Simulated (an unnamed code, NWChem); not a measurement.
**Errors in the dipole moment**

10 molecules of light elements (H to F); the dipole moment in D, computed less measured. Shapes, held fixed at every level: PBE0-D4/def2-TZVP. No vibrational averaging. Dipoles are compared by magnitude; molecules under 1 D, whose direction can flip, are left out. Programs: unnamed code, NWChem 7.3.0. Measured values: NIST CCCBDB.

Levels: A = B3LYP/6-31G* (spherical functions); B = B3LYP-D4/def2-TZVPP; C = wB97M-V/def2-TZVPP.

| molecule | measured | A | B | C |
| --- | --- | --- | --- | --- |
| H2O (water) | 1.85 | +0.22 | +0.09 | +0.09 |
| H2CO (formaldehyde) | 2.33 | -0.19 | -0.02 | 0.00 |
| CHFO (formyl fluoride) | 2.02 | -0.05 | +0.07 | +0.09 |
| CH4O (methanol) | 1.70 | -0.04 | -0.06 | -0.06 |
| C2H4O (oxirane) | 1.89 | +0.01 | -0.02 | -0.01 |
| C2H3F3 (1,1,1-trifluoroethane) | 2.32 | -0.31 | -0.03 | -0.04 |
| C2H4F2 (1,1-difluoroethane) | 2.27 | -0.33 | -0.07 | -0.08 |
| C2H5F (SMILES CCF) | 1.96 | -0.26 | -0.09 | -0.09 |
| C3H6O (acetone) | 2.88 | -0.09 | +0.11 | +0.11 |
| C4H5N (pyrrole) | 1.84 | +0.10 | +0.07 | +0.11 |

Task: Sum up the errors.

Result: 
| level | kind | mean error | mean absolute error | worst case |
| --- | --- | --- | --- | --- |
| B3LYP/6-31G* (spherical functions) | global hybrid | -0.094 | 0.160 | C2H4F2 |
| B3LYP-D4/def2-TZVPP | global hybrid | +0.005 | 0.063 | C3H6O |
| wB97M-V/def2-TZVPP | range-separated hybrid | +0.012 | 0.068 | C3H6O |

On this set B3LYP-D4/def2-TZVPP has the smallest mean absolute error and B3LYP/6-31G* (spherical functions) the largest. B3LYP/6-31G* (spherical functions) is too low in 7 of 10. The tabulated value of C4H5N is in doubt (older tables, estimates, or at odds with other calculations) and kept here. Over the 9 molecules whose values aren't doubted the mean absolute errors are A 0.167; B 0.062; C 0.063. The smallest two are near a tie. The set is small.

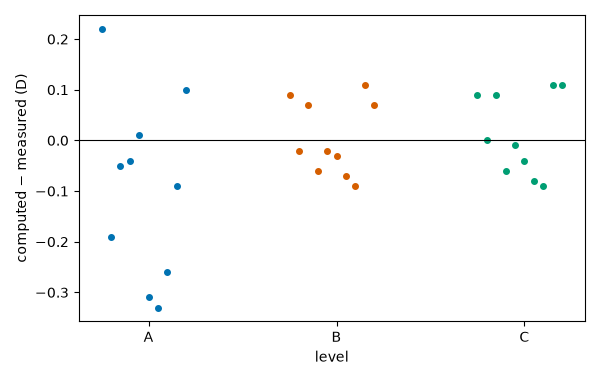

Errors of each level, one point a molecule.

Wall-clock times: B3LYP-D4/def2-TZVPP single point in the unnamed code (9 runs, 4 to 10 atoms), 0.5 to 4.8 s each on 2 to 4 threads; wB97M-V/def2-TZVPP single point in the unnamed code (9 runs, 4 to 10 atoms), 1.2 to 13 s each on 2 to 4 threads; PBE0-D4/def2-TZVP vibrational analysis in the unnamed code (10 runs, 3 to 10 atoms), 0.8 s to 2.3 min each on 2 to 4 threads. They ran on various AMD EPYC, Arm Neoverse and Intel Xeon processors (where recorded). The times give a sense of scale, and aren't a controlled comparison. Some hosts were shared, so the times are rough. The unnamed code was a development build.
